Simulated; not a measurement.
# Band gap of H5PbCBr3N2 (CH(NH2)2PbBr3) from density functionals to GW

Aim: the gap of H5PbCBr3N2 (CH(NH2)2PbBr3) at several levels of theory on one structure, with the time that each takes.

Program: an electronic-structure code. Level of theory: density functionals, hybrids and G0W0, plane waves, PAW. Results are calculated unless marked as measured.

The structure was built from a prototype and need not be the compound's stable phase.

## 1. The starting structure

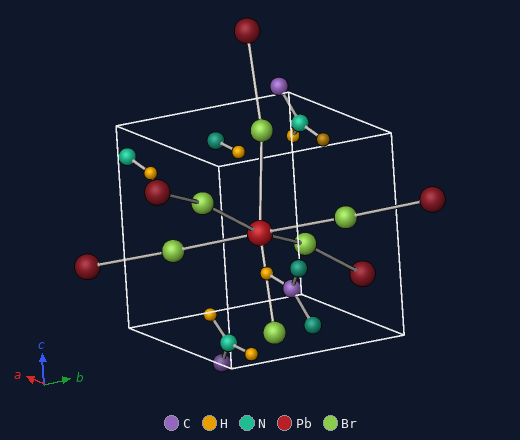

Start, viewed from a free direction; carbon purple, hydrogen orange, nitrogen teal, lead red, bromine green. Some periodic images of atoms are drawn too.

The structure was relaxed with PBE-D3(BJ). The runs that relaxed it are not among those shown. Spin-orbit coupling is left out unless a step names it. The default PAW set here is soft_2. Its files were made with PBE.

## 2. PBE on the 4×4×4 mesh

Levels along a band path and on the mesh show where this functional puts the band edges.

This step: DFT, PBE, plane waves, PAW.

input.yaml

```yaml
crystal:
  lattice:
    - [5.9716225396, 0.0836555227, 0.3733151612]
    - [0.0836555227, 6.0123313279, 0.1376531491]
    - [0.3733151612, 0.1376531491, 6.0126109081]
  atoms:
    - { symbol: C, position: [-0.0080806739, 0.9423259139, 0.0406767568] }
    - { symbol: H, position: [-0.0330365294, 0.7899831418, 0.1456491011] }
    - { symbol: "N", position: [0.8657410741, -0.0230587648, 0.8788331602] }
    - { symbol: "N", position: [0.1468596433, 0.076970157, 0.0860630708] }
    - { symbol: H, position: [0.7463904722, 0.8643208011, -0.1414795512] }
    - { symbol: H, position: [0.2420885112, 1.0363619344, 0.2130331227] }
    - { symbol: H, position: [0.8835436284, 0.1139345576, 0.7710105506] }
    - { symbol: H, position: [0.1827247497, 0.2235839324, 0.9983392683] }
    - { symbol: Pb, position: [0.4941329445, 0.4950148107, 0.489117386] }
    - { symbol: Br, position: [0.4824824892, 0.5355243579, -0.0080270524] }
    - { symbol: Br, position: [0.4977697506, -0.0062090058, 0.4835194981] }
    - { symbol: Br, position: [-0.001708368, 0.465964801, 0.5404305924] }
kpoints:
  mp_grid: { grid: [4, 4, 4] }
  band_path:
    path:
      - [[0.0, 0.0, 0.0], [0.5, 0.0, 0.0], [0.5, 0.5, 0.0], [0.0, 0.0, 0.0], [0.5, 0.5, 0.5], [0.5, 0.0, 0.0]]
      - [[0.5, 0.5, 0.0], [0.5, 0.5, 0.5]]
    npoints: 10
hamiltonian:
  xc: pbe
scf:
  occupations: { method: fermi_dirac, width: 0.02 }
  n_extra_bands: 8
output:
  eigenvalues: true
  write_density: true
  write_potential: true
  elf: true
  volumetric_format: npy
```

Started as:

```bash
dft run input.yaml --threads 3 --pin off --max-ram 92160MiB --backend cuda --events-out ev --progress --plain --runs-dir out --devices 1 --max-vram 13GiB  # rebuilt from the run's record
```

Numbers of over 12 decimals in the logs are rounded to 6 here.

Log:

```text
scf.n_extra_bands = 8 over 27 filled bands (N_el = 54.0): the run solves 35 bands
GPUs: using 1 of 1 available (devices: 1).
Engine: dft, x86_64-unknown-linux-gnu
Pseudopotentials: kind: paw
Pseudopotential: C, paw, valence charge 4, recommended cutoff 420 eV (normal), C.paw
Pseudopotential: H, paw, valence charge 1, recommended cutoff 420 eV (normal), H.paw
Pseudopotential: N, paw, valence charge 5, recommended cutoff 420 eV (normal), N.paw
Pseudopotential: Pb, paw, valence charge 14, recommended cutoff 420 eV (normal), Pb.paw
Pseudopotential: Br, paw, valence charge 7, recommended cutoff 420 eV (normal), Br.paw
Functional definition: PBE
  parameter kappa = 0.804
  parameter beta = 0.066725
  exchange = pbe_x(kappa = kappa, mu = beta*pi^2/3)
  correlation = pbe_c(beta = beta)
device memory: the entry about to start is reckoned to put 3.9 GiB on a device that reports 47.8 GiB free (of which the cap on the GPU budget leaves the run 13.0 GiB)
GPU FFT provider: cuFFT
GPU libraries: cuBLAS 13.8.2, cuFFT 12.4.0, cuSOLVER 12.3.4
Crystal: 12 atoms, lattice volume = 214.888 Å³
Basis set: ecut = 420 eV, 4169 PW (Γ)
Bands: 35, of which v1, the nominal top of the filled ones, is band 27 counted from 1 (26 counted from 0)
Symmetry: 1 space group operations
Space group: P1 (ITA 1), of the structure as read, at distance tolerance 6.0e-5 Å
k-points: 36 of 64 (time reversal used)
Non-local potential: C, projectors of the file, l = 0: 2, l = 1: 2, l = 2: 1
Non-local potential: H, projectors of the file, l = 0: 2, l = 1: 1
Non-local potential: N, projectors of the file, l = 0: 2, l = 1: 2, l = 2: 1
Non-local potential: Pb, projectors of the file, l = 0: 2, l = 1: 2, l = 2: 2, l = 3: 2
Non-local potential: Br, projectors of the file, l = 0: 2, l = 1: 2, l = 2: 2
PAW form: soft (Blöchl's): semilocal exchange-correlation on the pseudo side does not see the compensation charge
PAW one-centre angular grid: C, 110 points (default); XC on 64 Gauss nodes
PAW one-centre angular grid: H, 110 points (default); XC on 64 Gauss nodes
PAW one-centre angular grid: N, 110 points (default); XC on 64 Gauss nodes
PAW one-centre angular grid: Pb, 590 points (default); XC on 64 Gauss nodes
PAW one-centre angular grid: Br, 110 points (default); XC on 64 Gauss nodes
Initial density: superposition of atomic densities (neutral atoms: chi_scale 0, normalization atom), corrected by the library's trained network
Initial wavefunctions: pseudopotential atomic-orbital guess
GPU buffer pool allocated for 81000 grid points (all kernels)
GPU transforms: local potential and band sums: pruned to the plane-wave sphere, on 40×45×45
Functional: x = pbe(κ = 0.804, μ = 0.219515), c = pbe(β = 0.066725)
SCF iter   1: F=—  HF=-21360.228342 eV  |F-HF|=—  |Δ(HF+E_count)|=         —  Δρ=3.14e-3  dr2=3.07e-2  ethr=1.77e-3  ⟨swp⟩=8.6  Hψ=6936  notcnv=0  defer=1
preconditioner: auto → Resta (q_TF=auto, 2.167 Å⁻¹)  ε∞=2.9  [insulator: Δε(μ)=1.986 eV  Ē_g=13.422 eV  σ=0.020 eV  W_gap=1.00  n_scr=32 (ndim 8)  ℏωp=18.3 eV  f_vac=0.084  D(μ)=0.00/eV (n_scr^D=0)  ε∞_Penn≈2.9]
SCF iter   2: F=—  HF=-21360.220998 eV  |F-HF|=—  |Δ(HF+E_count)|=   7.34e-3  Δρ=1.41e-3  dr2=6.10e-3  ethr=5.69e-5  ⟨swp⟩=2.2  Hψ=2358  notcnv=0  defer=119
SCF iter   3: F=—  HF=-21360.219270 eV  |F-HF|=—  |Δ(HF+E_count)|=   1.73e-3  Δρ=3.62e-4  dr2=5.83e-4  ethr=1.13e-5  ⟨swp⟩=2.0  Hψ=1917  notcnv=0  defer=119
SCF iter   4: F=—  HF=-21360.219273 eV  |F-HF|=—  |Δ(HF+E_count)|=   3.08e-6  Δρ=2.13e-4  dr2=1.07e-4  ethr=1.08e-6  ⟨swp⟩=2.0  Hψ=2130  notcnv=0  defer=119
SCF iter   5: F=—  HF=-21360.219305 eV  |F-HF|=—  |Δ(HF+E_count)|=   3.22e-5  Δρ=1.05e-4  dr2=2.36e-5  ethr=1.97e-7  ⟨swp⟩=2.0  Hψ=2021  notcnv=0  defer=119
SCF iter   6: F=—  HF=-21360.219236 eV  |F-HF|=—  |Δ(HF+E_count)|=   6.98e-5  Δρ=2.32e-5  dr2=1.23e-6  ethr=4.37e-8  ⟨swp⟩=2.0  Hψ=1925  notcnv=0  defer=119
SCF iter   7: F=—  HF=-21360.219237 eV  |F-HF|=—  |Δ(HF+E_count)|=   1.07e-6  Δρ=9.99e-6  dr2=2.15e-7  ethr=2.29e-9  ⟨swp⟩=2.0  Hψ=2112  notcnv=0  defer=119
SCF iter   8: F=-21360.219237 eV  HF=-21360.219237 eV  |F-HF|=1.77e-8  |Δ(HF+E_count)|=   1.64e-7  Δρ=2.73e-6  dr2=2.28e-8  ethr=1.85e-10  ⟨swp⟩=10.3  Hψ=4713  notcnv=0
SCF 1 converged in 8 iterations: F = -21360.219237 eV  dr2 = 2.28e-8
[...]
device memory: the entry about to start is reckoned to put 2.7 GiB on a device that reports 42.5 GiB free (of which the cap on the GPU budget leaves the run 13.0 GiB)
NSCF: frozen V_eff on 62 k-points
SCF converged after 8 iterations
Free energy (F): -21360.219237 eV
Harris-Foulkes:  -21360.219237 eV  (|F-HF|=1.77e-8)
Internal energy: -21360.219237 eV  (E = F + TS)
E sigma→0 (E₀):  -21360.219237 eV
Fermi energy:    3.361728 eV
--- Per-component energies (eV) ---
  E_band       = -345.396794
  E_kinetic    = 1109.071990
  E_local      = -3322.002781  (includes V_loc(G=0)·N_el)
  E_nonlocal   = 688.909290
  E_hartree    = 1151.272680
  E_xc         = -1224.470174
  E_vxc        = -708.871317  (∫ρ·V_xc dr)
  E_paw        = -17501.167895  (= ΣΔE_a)
  E_vpaw       = -415.043615  (= ΣTr[D̂ρ^β])
  E_aug_tail   = -0.006151  (compensation charges beyond the density's cutoff)
  E_ewald      = -2261.826194
  E_smearing   = -0.000000  (= −TS)
  E_closure    = -0.000000  (closes the sum)
  Σ components = -21360.219237   (vs F -21360.219237, Δ=0.00e0)
--- Band table (eV; the first three rows and the last of 36) ---
  k-point 0: bands = [... 23 lower, 0.8465, 0.9133, 1.0203, 1.2406, 5.7847, 6.7959, 7.5337, 7.9784, ... 4 higher]
  k-point 1: bands = [... 23 lower, 0.8352, 0.9364, 1.0174, 1.1676, 5.8467, 6.4690, 7.2105, 7.6498, ... 4 higher]
  k-point 2: bands = [... 23 lower, 0.8548, 0.9369, 1.0776, 1.3328, 5.1588, 5.9061, 7.5021, 7.6205, ... 4 higher]
  k-point 35: bands = [... 23 lower, 1.0816, 1.2880, 1.3929, 2.3834, 4.3406, 4.4177, 4.4943, 5.8675, ... 4 higher]
```

The job ended after 9.6 s (1 × NVIDIA H100 80GB HBM3 (shared by 6 runs) with 3 threads of AMD EPYC 7R13 (Zen 3), shared host; peak memory 1.1 GiB; 11 s of CPU time).

In the SCF lines HF is the Harris–Foulkes energy and dr2 the Hartree energy of the density residual, in eV; the loop may stop once dr2 is under the threshold and the program's other checks hold. Hψ counts applications of the Hamiltonian.

This step gave:

| Item | Value |
| --- | --- |
| filled bands | 27 |
| gap | 1.955 eV |
| valence top at | R |
| conduction bottom at | k = (0.450, 0.450, 0.450) |
| least direct gap | 1.957 eV |

Over mesh and path the gap is 1.955 eV, from k = (0.500, 0.500, 0.500) to k = (0.450, 0.450, 0.450). The least direct gap found is 1.957 eV, at k = (0.500, 0.500, 0.500). On the 4×4×4 mesh alone the same run gives 1.957 eV, so that mesh misses an edge of PBE: 1.957 − 1.955 = +0.002 eV.

## 3. PBE+SOC on the 4×4×4 mesh

This run has two-component orbitals with spin-orbit coupling.

This step: DFT, PBE with spin-orbit coupling, plane waves, PAW.

Edit input.yaml of step 2 so:

```diff
@@ -22,5 +22,8 @@
     path:
-      - [[0.0, 0.0, 0.0], [0.5, 0.0, 0.0], [0.5, 0.5, 0.0], [0.0, 0.0, 0.0], [0.5, 0.5, 0.5], [0.5, 0.0, 0.0]]
-      - [[0.5, 0.5, 0.0], [0.5, 0.5, 0.5]]
-    npoints: 10
+      - [0.0, 0.0, 0.0]
+      - [0.5, 0.0, 0.0]
+      - [0.5, 0.5, 0.0]
+      - [0.5, 0.5, 0.5]
+      - [0.45, 0.45, 0.45]
+    npoints: 1
 hamiltonian:
@@ -28,9 +31,8 @@
 scf:
-  occupations: { method: fermi_dirac, width: 0.02 }
-  n_extra_bands: 8
+  occupations: { method: fixed }
+  n_extra_bands: 16
+magnetization:
+  noncollinear: true
+  spin_orbit: true
 output:
   eigenvalues: true
-  write_density: true
-  write_potential: true
-  elf: true
-  volumetric_format: npy
```

Log:

```text
[...]
GPUs: using 1 of 1 available (devices: 1).
[...]
non-collinear run that drives no moment, with spin-orbit: no starting moment large enough to seed its density (crystal.atoms[].spin), no starting occupations that ask for one, no magnetisation constraint and no magnetic field, so the semilocal B_xc is pinned to zero
[...]
GPU FFT provider: cuFFT
GPU libraries: cuBLAS 13.8.2, cuFFT 12.4.0, cuSOLVER 12.3.4
Crystal: 12 atoms, lattice volume = 214.888 Å³
Basis set: ecut = 420 eV, 4169 PW (Γ)
Bands: 70, of which v1, the nominal top of the filled ones, is band 54 counted from 1 (53 counted from 0)
Symmetry: 1 space group operations + 1 with time reversal
[...]
k-points: 36 of 64 (time reversal used)
Projection manifold: j_resolved (fully-relativistic pseudo-atomic orbitals)
[...]
GPU buffer pool allocated for 81000 grid points (all kernels)
[...]
site 7: m = (+0.0000, +0.0000, +0.0000) μB, |m| = 0.0000 μB  (R = 0.42 Å)
  site 8: m = (+0.0000, +0.0000, +0.0000) μB, |m| = 0.0000 μB  (R = 1.22 Å)
  site 9: m = (+0.0000, +0.0000, +0.0000) μB, |m| = 0.0000 μB  (R = 1.07 Å)
  site 10: m = (+0.0000, +0.0000, +0.0000) μB, |m| = 0.0000 μB  (R = 0.98 Å)
  site 11: m = (+0.0000, +0.0000, +0.0000) μB, |m| = 0.0000 μB  (R = 1.05 Å)
Free energy (F): -21399.750467 eV
[...]
Internal energy: -21399.750467 eV  (E = F + TS)
E sigma→0 (E₀):  -21399.750467 eV
Fermi energy:    2.429901 eV
[...]
--- Band table (eV; the first three rows and the last of 36) ---
  k-point 0: bands = [... 50 lower, 1.0678, 1.0678, 1.2896, 1.2896, 5.7664, 5.7664, 6.6786, 6.6786, ... 12 higher]
  k-point 1: bands = [... 50 lower, 1.0312, 1.0918, 1.2076, 1.2448, 5.8179, 5.8266, 5.9136, 6.1232, ... 12 higher]
  k-point 2: bands = [... 50 lower, 1.1132, 1.1132, 1.3833, 1.3833, 4.8651, 4.8651, 5.8874, 5.8874, ... 12 higher]
  k-point 35: bands = [... 50 lower, 1.4291, 1.4291, 2.4299, 2.4299, 3.2805, 3.2805, 4.8276, 4.8276, ... 12 higher]
[key lines of the parts left out:]
SCF converged after 10 iterations
Magnetization: |M| = 0.0000 μB,  M = (+0.0000, +0.0000, +0.0000) μB
```

Wall time 14 s (1 × NVIDIA H100 80GB HBM3 (shared by 6 runs) with 3 threads); peak memory 1.1 GiB; 22 s of CPU time.

Numbers from this step:

```yaml
gap: 0.8506 eV
valence_top_at: R
conduction_bottom_at: R
least_direct_gap: 0.8506 eV
```

Over mesh and listed points the gap is 0.851 eV, direct, at k = (0.500, 0.500, 0.500). PBE+SOC against PBE: 0.851 − 1.955 = −1.104 eV. Mesh, set of files and cutoff are the same, but the conduction bottom lies at another k point, so this need not be the shift of one pair of states. The spin-orbit run sees mesh and listed points alone, so its gap is an upper bound: the coupling can move an edge off these points, the more so as this crystal has no centre of inversion, and the change over the zone, its sign included where it is small, is not known.

## 4. HSE06 on the 4×4×4 mesh

HSE06 mixes in a quarter of exact exchange at short range.

This step: DFT, HSE06, plane waves, PAW.

Edit input.yaml of step 3 so:

```diff
@@ -29,9 +29,6 @@
 hamiltonian:
-  xc: pbe
+  xc: hse06
 scf:
   occupations: { method: fixed }
-  n_extra_bands: 16
-magnetization:
-  noncollinear: true
-  spin_orbit: true
+  n_extra_bands: 8
 output:
```

Log:

```text
[...]
GPUs: using 1 of 1 available (devices: 1).
[...]
davidson cushion auto → on  (no smearing: the cushion is to keep the highest requested band from converging to the state above it; pin scf.eigensolver.cushion to override)
[...]
GPU FFT provider: cuFFT
GPU libraries: cuBLAS 13.8.2, cuFFT 12.4.0, cuSOLVER 12.3.4
Crystal: 12 atoms, lattice volume = 214.888 Å³
Basis set: ecut = 420 eV, 4169 PW (Γ)
[...]
E sigma→0 (E₀):  -21369.500624 eV
Fermi energy:    1.951287 eV
[...]
--- Band table (eV; the first three rows and the last of 36) ---
  k-point 0: bands = [... 23 lower, -0.0137, 0.0723, 0.1596, 0.4045, 6.3743, 7.1618, 7.9402, 8.4137, ... 4 higher]
  k-point 1: bands = [... 23 lower, -0.0203, 0.0872, 0.1685, 0.3482, 6.4557, 6.8086, 7.6004, 8.0469, ... 4 higher]
  k-point 2: bands = [... 23 lower, -0.0114, 0.0801, 0.2163, 0.6851, 5.3996, 6.5400, 7.8931, 8.0253, ... 4 higher]
  k-point 35: bands = [... 23 lower, 0.2486, 0.4463, 0.5609, 1.9513, 4.5395, 4.6252, 4.7000, 6.4988, ... 4 higher]
[key lines of the parts left out:]
Free energy (F): -21369.500624 eV
```

Run time: 57 s. Hardware: 1 × NVIDIA H100 80GB HBM3 (shared by 6 runs) with 3 threads; peak memory 1.9 GiB; 84 s of CPU time.

This step gave:

- gap: 2.588 eV
- valence top at: R
- conduction bottom at: k = (0.450, 0.450, 0.450)
- least direct gap: 2.588 eV
- exact-exchange fraction: 0.25

Over mesh and listed points the gap is 2.588 eV, from k = (0.500, 0.500, 0.500) to k = (0.450, 0.450, 0.450), and equal within 1 meV to the least direct gap at k = (0.500, 0.500, 0.500). HSE06 against PBE: 2.588 − 1.955 = +0.633 eV, with the same mesh, files and cutoff, and both edges at the same k points.

## 5. G0W0@PBE, 4×4×4 mesh, 896 empty bands, screening to 150 eV

G0W0 replaces the xc potential by a self-energy built once from the orbitals of the start. Levels are corrected in the window of bands that the input names, at points of the mesh.

This step: G0W0 on PBE, plane waves, PAW.

Edit input.yaml of step 4 so:

```diff
@@ -20,16 +20,11 @@
   mp_grid: { grid: [4, 4, 4] }
-  band_path:
-    path:
-      - [0.0, 0.0, 0.0]
-      - [0.5, 0.0, 0.0]
-      - [0.5, 0.5, 0.0]
-      - [0.5, 0.5, 0.5]
-      - [0.45, 0.45, 0.45]
-    npoints: 1
 hamiltonian:
-  xc: hse06
+  xc: pbe
 scf:
   occupations: { method: fixed }
-  n_extra_bands: 8
-output:
-  eigenvalues: true
+gw:
+  n_empty_bands: 896
+  ecut_chi: 150.0
+  qp_bands: [v4, c4]
+  qp_kpoints: band_edges
+  screening: { model: contour_deformation }
```

Log:

```text
GPUs: using 1 of 1 available (devices: 1).
[...]
GPU FFT provider: cuFFT
GPU libraries: cuBLAS 13.8.2, cuFFT 12.4.0, cuSOLVER 12.3.4
Crystal: 12 atoms, lattice volume = 214.888 Å³
Basis set: ecut = 420 eV, 4169 PW (Γ)
Bands: 39, of which v1, the nominal top of the filled ones, is band 27 counted from 1 (26 counted from 0)
Symmetry: 1 space group operations
[...]
k-points: 36 of 64 (time reversal used)
[...]
0    31      7.9784    -8.5986    -4.3173   -13.2882  0.7342     8.3554     8.3506  root
[...]
35    28      4.3406    -7.9711    -3.2920   -11.5304  0.7926     4.6091     4.6079  root
    35    29      4.4177    -8.0504    -3.3148   -11.6362  0.7931     4.6899     4.6887  root
    35    30      4.4943    -8.3617    -3.3176   -11.9644  0.7933     4.7808     4.7794  root
    35    31      5.8676    -9.0518    -4.2523   -14.7144  0.7717     7.3243     7.2778  root
[key lines of the parts left out:]
SCF converged after 8 iterations
Free energy (F): -21360.219237 eV
Fermi energy:    2.383384 eV
```

Wall time 8.7 min (1 × NVIDIA H100 80GB HBM3 (shared by 6 runs) with 3 threads); peak memory 9.3 GiB.

This step gave:

```
bands summed                                    : 923
RPA ε∞ on this mesh (eigenvalues)               : 4.343, 4.893, 5.218
plane waves in the screening matrix             : 879
G0W0 gap over the corrected points              : 3.103 eV
k of the valence top                            : -0.5, -0.5, -0.5
k of the conduction bottom                      : -0.5, -0.5, -0.5
starting gap on the mesh                        : 1.957 eV
Z at the valence top                            : 0.7724
Z at the conduction bottom                      : 0.7926
least direct G0W0 gap over the corrected points : 3.103 eV
```

Over 23 of 36 irreducible mesh points the G0W0 gap is 3.103 eV, direct, at k = (-0.500, -0.500, -0.500). The PBE gap of this run on the mesh is 1.957 eV. The two states that bound the G0W0 gap lie that far apart at the start, so the correction of the gap is 3.103 − 1.957 = +1.146 eV.

## 6. All levels together

Each gap is the least one over the points named; times are wall times on shared hosts, not benchmarks. A G0W0 time includes the run's own self-consistent start. Runs with listed points see these and the mesh alone, so an edge that moves elsewhere is missed. Symmetry makes (0.500, 0.500, 0.500) and (-0.500, -0.500, -0.500) one point.

| level | mesh | files, cutoff | bands summed, screening | points | gap (eV) | valence top | conduction bottom | least direct gap (eV) | time |
| --- | --- | --- | --- | --- | --- | --- | --- | --- | --- |
| PBE | 4×4×4 | soft_2 PAW, 420 eV | - | mesh and path | 1.955 | (0.500, 0.500, 0.500) | (0.450, 0.450, 0.450) | 1.957 | 9.6 s |
| PBE+SOC | 4×4×4 | soft_2 PAW, 420 eV | - | mesh and listed points | 0.851 | (0.500, 0.500, 0.500) | (0.500, 0.500, 0.500) | 0.851 | 14 s |
| HSE06 | 4×4×4 | soft_2 PAW, 420 eV | - | mesh and listed points | 2.588 | (0.500, 0.500, 0.500) | (0.450, 0.450, 0.450) | 2.588 | 57 s |
| G0W0@PBE | 4×4×4 | soft_2 PAW, 420 eV | 923, 150 eV | 23 of 36 irreducible mesh points | 3.103 | (-0.500, -0.500, -0.500) | (-0.500, -0.500, -0.500) | 3.103 | 8.7 min |

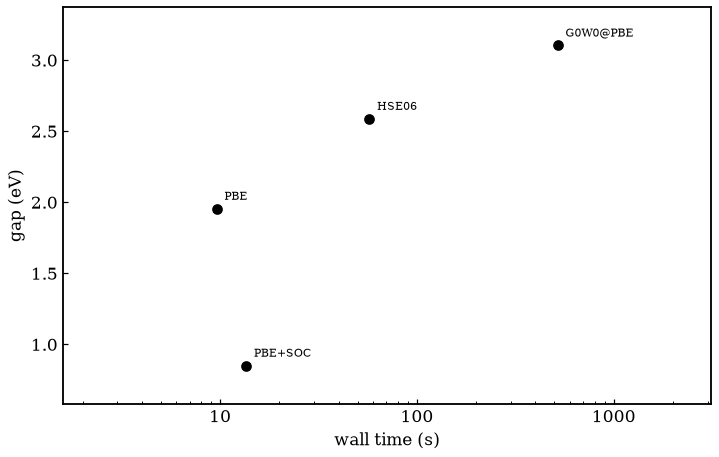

Gap against wall time for the runs shown as steps.

## 7. What came out

```yaml
pbe_over_mesh_and_path: 1.955 eV
pbe_soc_over_mesh_and_listed_points: 0.851 eV
hse06_over_mesh_and_listed_points: 2.588 eV
g0w0_pbe_over_23_of_36_irreducible_mesh_points: 3.103 eV
known_limits: finite bands, screening cutoff and k mesh; no spin-orbit coupling in G0W0
```

What this shows: The rows run from 0.851 eV (PBE+SOC) to 3.103 eV (G0W0@PBE). They differ in the points over which the gap was sought as well as in level, so only pairs that share these are like for like. HSE06 against PBE: 2.588 − 1.955 = +0.633 eV, with the same mesh, files and cutoff, and both edges at the same k points. G0W0@PBE moves the gap of its own start on the mesh by 3.103 − 1.957 = +1.146 eV, between the same two levels. Over mesh and path, PBE puts the conduction bottom at k = (0.450, 0.450, 0.450), where no G0W0 correction was computed. The G0W0 gap over the whole zone is therefore not known from this run; at its settings it can only be equal to or under the 3.103 eV found, and no correction is carried over from another point. For the start itself the gap is 1.955 eV over mesh and path and 1.957 eV on the mesh of the G0W0 run. What spin-orbit coupling does to the G0W0 levels was not computed, so no sum with the G0W0 gap is formed. For G0W0@PBE: no second run with other bands and screening cutoff is shown, so the distance to the basis limit is not known. The G0W0 runs are scalar-relativistic. No pair of G0W0 runs that differ in the mesh alone is shown (4×4×4 is a supercell whose nearest images lie 24 Å apart), so the error from the mesh is not known here. G0W0 is shown with one set of atomic data (soft_2 PAW), so the error from the files is not known here.

[Paths, hosts, dates, memory and timing lines, banners, echoed tables and standing remarks are left out of the program output.]

[Logs are printed without paths, hosts, clocks, repeated set-up lines and the standing remarks that a program may print on its own settings, such as how far it seeks lower states.]

[Runs of the session that timed out or met a known fault of the program may be left out.]

[Cells called generated may have been cut or substituted from an entry of the Crystallography Open Database or the Materials Project.]

[Hosts, paths, dates, database ids (printed as entryN), source tags and the programs' standing remarks are cut or masked in the printed files.]

[Where an RPA ε∞ is given, it is that of the G0W0 mesh and is not shown converged in it. Names of k-points follow the symmetry that the program found, which can be lower than the space group named. Band edges on a path are those of the sampled points; other points can move an edge, and change direct to indirect where valleys lie close.]

[Hybrid gaps are those of their k-mesh and are not shown converged in it.]
